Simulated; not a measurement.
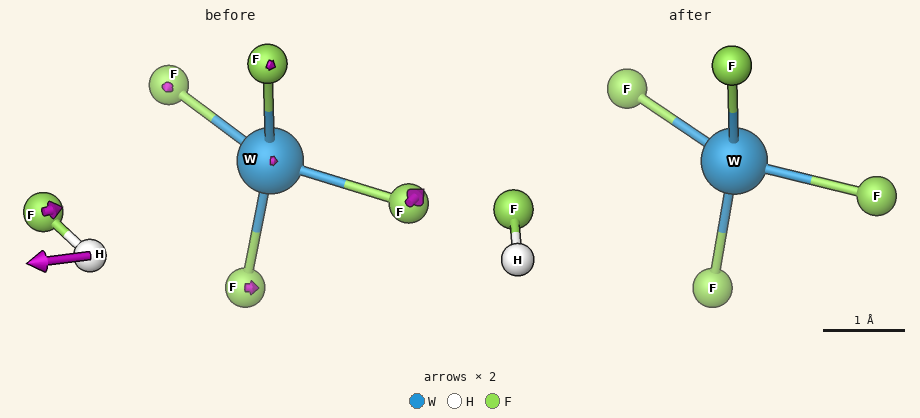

The structure of WHF₅ before (left) and after (right) a relaxation, at one scale. The purple arrows give the displacements, 2 times their true length.

Style: ball-and-stick. Shown from a free direction.

The run was meant to prepare an end point of a later path (reaction) calculation, from a guessed geometry; whether the relaxed structure still is that end point isn't judged here.

All numbers below come from RKS B3LYP-D4/def2-SVP. (no spin polarisation; force threshold 0.03 eV/Å; at most 50 steps)

### Describe what moved and what it gained.

After 6 accepted moves (9 points after the start) the energy has fallen by 3.43 kJ/mol. Largest force component: 0.19 eV/Å at the start, 0.023 eV/Å at the end. The line search rejected the trial steps at points 1, 5, 7 of the run, counted from 0. The largest move after the best rigid fit is that of the H atom, 0.43 Å. Largest moves by element: H 0.43 Å, F 0.18 Å, W 0.05 Å. Near-neighbour distances that change, for instance: H–W 2.923 → 3.368 Å, F–W 3.047 → 2.953 Å, F–W 1.840 → 1.844 Å.

Limits of the set-up: the start holds two separate molecules, 2.9 Å apart at their closest, whose relative position is a soft coordinate.

A run of the B3LYP-D4/def2-SVP relaxation behind this (7 atoms in its input) took 35 s on 2 threads of Arm Neoverse V2, with a peak memory of 0.24 GiB. Command: `dft run input.yaml --threads 2 --pin off --max-ram 3072MiB --backend cpu --events-out ev --progress --plain --runs-dir out`. The host was shared, so the time is rough. The program was a development build.
